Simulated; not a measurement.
# Band structure of IrCl₃ bilayer in an electric field

IrCl₃ bilayer, with a = 5.988 Å in the plane. Calculated with the PBEsol functional (a plane-wave cutoff of 420 eV and 12 × 12 × 1 k-points). The field stands at right angles to the layer. Each panel has its zero at its own valence-band top.

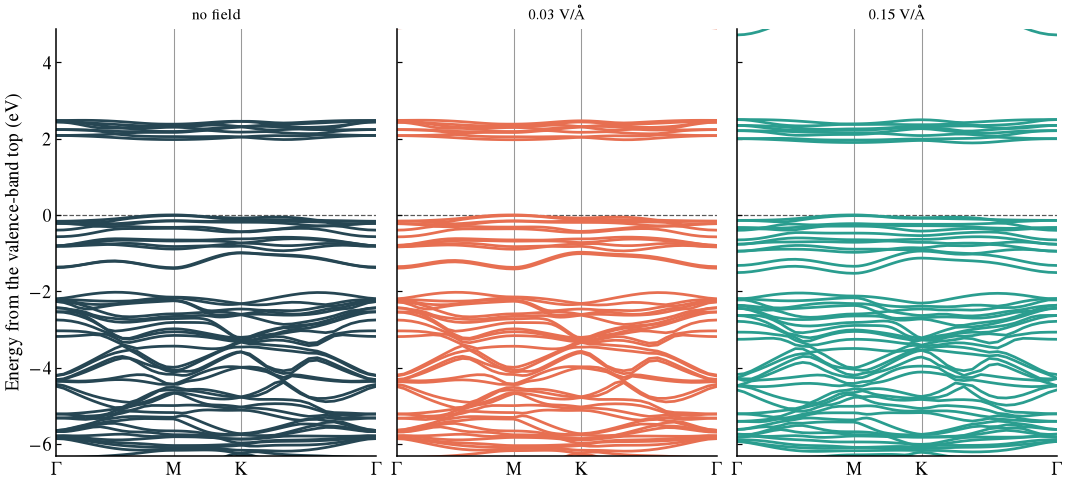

| field | gap on the path (eV) | smallest vertical gap (eV) | valence top | conduction bottom |
| --- | --- | --- | --- | --- |
| no field | 1.98 | 1.98 | M | M |
| 0.03 V/Å | 1.97 | 1.97 | M | M |
| 0.15 V/Å | 1.89 | 1.90 | M | between K and Γ (about 38 % of the way from K) |

The gap on this path is largest with no field, 1.98 eV, and smallest with 0.15 V/Å, 1.89 eV. PBEsol as a rule gives too small a gap, so the measured one is probably larger. Spin–orbit coupling is left out.

Measured cost of the runs behind these results (PBEsol-D3(BJ), IrCl3, 16 atoms, k-mesh 12×12×1, cutoff 420 eV), all on 4 threads of Arm Neoverse V1, shared host:

| run | runs | wall time |
| --- | --- | --- |
| SCF, bands and DOS | 1 | 3 min |
| SCF and bands | 2 | 2.8 min each |
